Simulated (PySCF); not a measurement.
Input file:

```
mol = gto.M(atom='''
La     0.00000     0.00000    -0.31132
O     -0.00000     0.00000     1.91985
C     -0.00000     0.00000     3.18059
H      0.96798    -0.00000     3.72801
H     -0.96798     0.00000     3.72801''',
    basis={'La': 'def2-SVP', 'O': 'def2-SVP', 'C': 'def2-SVP', 'H': 'def2-SVP'},
    ecp={'La': 'def2-SVP'},
    charge=3, spin=0)
mf = dft.RKS(mol, xc='PBE0')
mf.grids.atom_grid = (75, 302)  # f atoms: at least (60, 302), unpruned
mf = mf.density_fit()  # La def2-universal-JKFIT, O def2-universal-JKFIT, C def2-universal-JKFIT, H def2-universal-JKFIT
mf.conv_tol = 1e-09; mf.max_cycle = 55
mf.kernel(dm0)
```

Launched as:

```sh
OMP_NUM_THREADS=2 python run.py
```

Core potentials replace the inner electrons of La.

Level of theory: RKS PBE0, La def2-SVP with ECP46, O def2-SVP, C def2-SVP, H def2-SVP; non-relativistic Hamiltonian with scalar-relativistic core potentials where named; density fitting (PySCF 2.14.0).

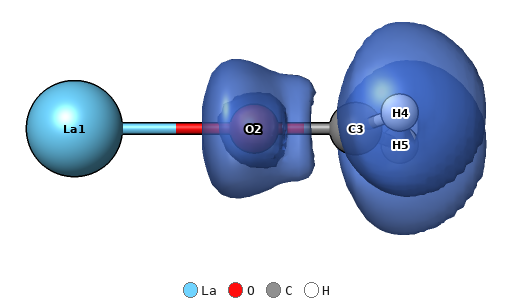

CH$_{2}$LaO (charge +3). Isosurface of the ELF at 0.75 (blue), seen from one side. Only the valence region is drawn (cores and ρ < 0.01 e/Å³ removed).

**Identify the bonds, lone pairs and shells in this picture.**

The ELF exceeds this value in one region on O in which the atom's valence shell and bonds are merged and one joined region spread over several atoms (C, H), in which their bonds and any lone pairs are merged.

Values along some short contacts:
C–O (1.26 Å): the ELF peaks at about 0.85 between the atoms: a polar covalent bond. La–O (2.23 Å): the ELF is about 0.20 at the midpoint; an ionic contact with no shared pair.

The PySCF run behind this (5 atoms in its input) took 23 s on 2 threads of Intel Xeon at 2.5 GHz (Skylake/Cascade Lake). The host was shared, so the time is rough.
